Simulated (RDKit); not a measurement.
# C3HFO (SMILES O=CC#CF): levels of theory compared

We compute a comparison of 3 runs (MMFF94, UFF, extended Hückel) of C3HFO. The job is set up through a Python script.

The results are computed with RDKit 2026.09.1.

1 further run of the same task is left out (set aside as unsound or not needed).

## Step 1: The system as given

The species is C3HFO (6 atoms), meant as a singlet with charge 0. As SMILES, `O=CC#CF`. Geometry: relaxed at GFN2-xTB.

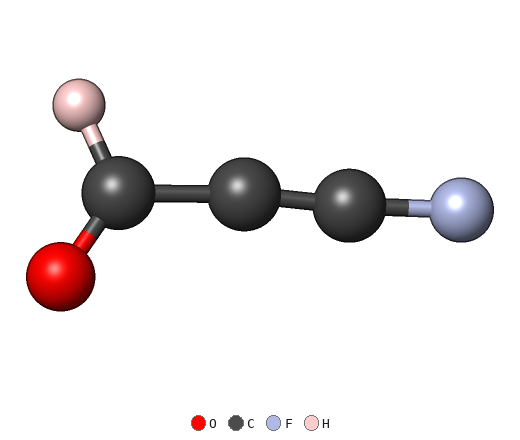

The structure, seen from a chosen angle (oxygen red, carbon dark grey, fluorine light blue, hydrogen pink).

## Step 2: A single-point energy at MMFF94 (run 1)

mol.xyz

```xyz
6

O      0.560230    -1.518670     1.269350
C     -0.011080    -0.492310     1.031790
C     -0.022030     0.162490    -0.242310
C      0.032730     0.620230    -1.351560
F      0.037860     1.173880    -2.500670
H     -0.597700     0.054370     1.793400
```

job.py

```python
# MMFF94 energy with RDKit
import json
import numpy as np
from rdkit import Chem
from rdkit.Chem import AllChem
from rdkit.Chem import rdDetermineBonds

m = Chem.MolFromXYZFile("mol.xyz")
rdDetermineBonds.DetermineBonds(m, charge=0)
print("perceived SMILES:", Chem.MolToSmiles(Chem.RemoveHs(m)))
symbols = [a.GetSymbol() for a in m.GetAtoms()]
start = m.GetConformer().GetPositions().copy()

props = AllChem.MMFFGetMoleculeProperties(m, mmffVariant="MMFF94")
ff = AllChem.MMFFGetMoleculeForceField(m, props)
e = ff.CalcEnergy()
g = np.array(ff.CalcGrad()).reshape(-1, 3)
print(f"MMFF94 energy {e:.5f} kcal/mol, gradient norm {np.linalg.norm(g):.4f} kcal/mol/angstrom")
print("atom  type  charge   gradient")
for i, a in enumerate(symbols):
    print(f"{a:<2}{i + 1:<3} {props.GetMMFFAtomType(i):4d} {props.GetMMFFPartialCharge(i):8.4f}  " + " ".join(f"{c:9.4f}" for c in g[i]))
names = ["Bond", "Angle", "StretchBend", "Oop", "Torsion", "VdW", "Ele"]
terms = []
for name in names:
    for other in names:
        getattr(props, f"SetMMFF{other}Term")(other == name)
    terms.append(AllChem.MMFFGetMoleculeForceField(m, props).CalcEnergy())
    print(f"{name:<12} {terms[-1]:11.5f} kcal/mol")
json.dump(dict(symbols=symbols, start=start.tolist(), energy=e, gradient=g.tolist(), charges_other=[props.GetMMFFPartialCharge(i) for i in range(len(symbols))], atom_types=[str(props.GetMMFFAtomType(i)) for i in range(len(symbols))], energy_term_names=names, energy_terms=terms), open("results.json", "w"))
```

On the command line:

```sh
$ python job.py
```

The program printed:

```text
perceived SMILES: O=CC#CF
MMFF94 energy -0.65380 kcal/mol, gradient norm 138.3046 kcal/mol/angstrom
atom  type  charge   gradient
O 1      7  -0.5700   -25.5045   39.5539    1.5234
C 2      3   0.6150    35.2856  -50.7735  -10.1740
C 3      4  -0.1050   -13.5408   15.1251   13.8850
C 4      4   0.1170     7.7520   24.7723  -76.2162
F 5     11  -0.1170    -2.5128  -30.5261   70.3747
H 6      5   0.0600    -1.4795    1.8482    0.6070
Bond             2.99450 kcal/mol
Angle            1.01538 kcal/mol
StretchBend     -0.04121 kcal/mol
Oop              0.00009 kcal/mol
Torsion          0.00000 kcal/mol
VdW             -0.02535 kcal/mol
Ele             -4.59722 kcal/mol
```

Wall time 0.18 s (1 thread of Intel Xeon Platinum 8488C (Sapphire Rapids), shared host).

## Step 3: The energy at UFF (run 2)

mol.xyz is that of step 2.

ff.py

```python
# UFF energy with RDKit
import json
import numpy as np
from rdkit import Chem
from rdkit.Chem import AllChem
from rdkit.Chem import rdDetermineBonds

molecule = Chem.MolFromXYZFile("mol.xyz")
rdDetermineBonds.DetermineBonds(molecule, charge=0)
print("perceived SMILES:", Chem.MolToSmiles(Chem.RemoveHs(molecule)))
symbols = [a.GetSymbol() for a in molecule.GetAtoms()]
start = molecule.GetConformer().GetPositions().copy()

ff = AllChem.UFFGetMoleculeForceField(molecule)
e = ff.CalcEnergy()
g = np.array(ff.CalcGrad()).reshape(-1, 3)
print(f"UFF energy {e:.5f} kcal/mol, gradient norm {np.linalg.norm(g):.4f} kcal/mol/angstrom")
json.dump(dict(symbols=symbols, start=start.tolist(), energy=e, gradient=g.tolist()), open("results.json", "w"))
```

On the command line:

```sh
$ python ff.py
```

The program printed:

```text
perceived SMILES: O=CC#CF
UFF energy 7.20431 kcal/mol, gradient norm 195.9369 kcal/mol/angstrom
```

Wall time 0.18 s (1 thread of Intel Xeon Platinum 8488C (Sapphire Rapids), shared host).

## Step 4: Energy and one-electron properties at extended Hückel (run 3)

mol.xyz is that of step 3.

run.py

```python
# eht eht with RDKit
import json
import numpy as np
from rdkit import Chem
from rdkit.Chem import AllChem
from rdkit.Chem import rdDetermineBonds
from rdkit.Chem import rdEHTTools

m = Chem.MolFromXYZFile("mol.xyz")
symbols = [a.GetSymbol() for a in m.GetAtoms()]
start = m.GetConformer().GetPositions().copy()

ok, res = rdEHTTools.RunMol(m, keepOverlapAndHamiltonianMatrices=True)
if not ok:
    raise RuntimeError("the extended Hueckel run failed")
eps = np.array(res.GetOrbitalEnergies())
nel = res.numElectrons
homo = (nel + 1) // 2 - 1
print(f"{res.numOrbitals} orbitals, {nel} valence electrons, sum of one-electron energies {res.totalEnergy:.4f} eV")
for i in range(max(0, homo - 3), min(len(eps), homo + 6)):
    print(f"{i + 1:4d} {eps[i]:10.4f} eV", "(HOMO)" if i == homo else "(LUMO)" if i == homo + 1 else "")
q = np.array(res.GetAtomicCharges())
print("Mulliken charges:", " ".join(f"{a}{i + 1}={c:+.3f}" for i, (a, c) in enumerate(zip(symbols, q))))
op = res.GetReducedOverlapPopulationMatrix()
pairs = [(k, i, op[i * (i + 1) // 2 + k]) for i in range(len(symbols)) for k in range(i) if abs(op[i * (i + 1) // 2 + k]) > 0.1]
print("reduced overlap populations above 0.1")
for k, i, p in pairs:
    print(f"  {symbols[k]}{k + 1}-{symbols[i]}{i + 1} {p:7.3f}")
json.dump(dict(symbols=symbols, start=start.tolist(), energy=res.totalEnergy * 23.060548, homo=eps[homo], lumo=eps[homo + 1] if homo + 1 < len(eps) else None, orbital_energies=eps.round(4).tolist(), charges_mulliken=q.tolist(), bond_orders=[[k + 1, i + 1, round(p, 4)] for k, i, p in pairs], nel=nel), open("results.json", "w"))
```

On the command line:

```sh
$ python run.py
```

The program printed:

```text
21 orbitals, 26 valence electrons, sum of one-electron energies -533.7926 eV
  10   -15.2717 eV
  11   -13.7394 eV
  12   -13.3192 eV
  13   -12.9732 eV (HOMO)
  14    -9.6668 eV (LUMO)
  15    -6.1816 eV
  16    -4.8353 eV
  17     9.3924 eV
  18    17.4413 eV
Mulliken charges: O1=-1.051 C2=+0.907 C3=-0.239 C4=+0.790 F5=-0.418 H6=+0.012
reduced overlap populations above 0.1
  O1-C2   0.939
  C2-C3   0.964
  C3-C4   1.825
  C4-F5   0.625
  C2-H6   0.771
```

Wall time 0.16 s (1 thread of Intel Xeon Platinum 8488C (Sapphire Rapids), shared host).

Atomic charges (e):

| atom | Mulliken |
| --- | --- |
| O1 | -1.051 |
| C2 | +0.907 |
| C3 | -0.239 |
| C4 | +0.790 |
| F5 | -0.418 |
| H6 | +0.012 |

## Step 5: All runs side by side

| run | level | task | energy (Eh) | largest force (eV/Å) | wall time |
| --- | --- | --- | --- | --- | --- |
| 1 | MMFF94 | energy | -0.001042 | 3.491 | 0.18 s |
| 2 | UFF | energy | 0.011481 | 6.341 | 0.18 s |
| 3 | extended Hückel | properties | -19.616516 | – | 0.16 s |

## Step 6: Summary of results

| quantity | value |
| --- | --- |
| run 3: sum of orbital energies | -19.61652 Eh |
| run 3: HOMO energy | -12.97 eV |
| run 3: LUMO energy | -9.67 eV |
| run 3: HOMO–LUMO gap | 3.31 eV |

**Reading.** Force-field and semi-empirical energies have zeros of their own, so their totals don't compare. All runs together took 0.52 s, the longest 0.18 s.
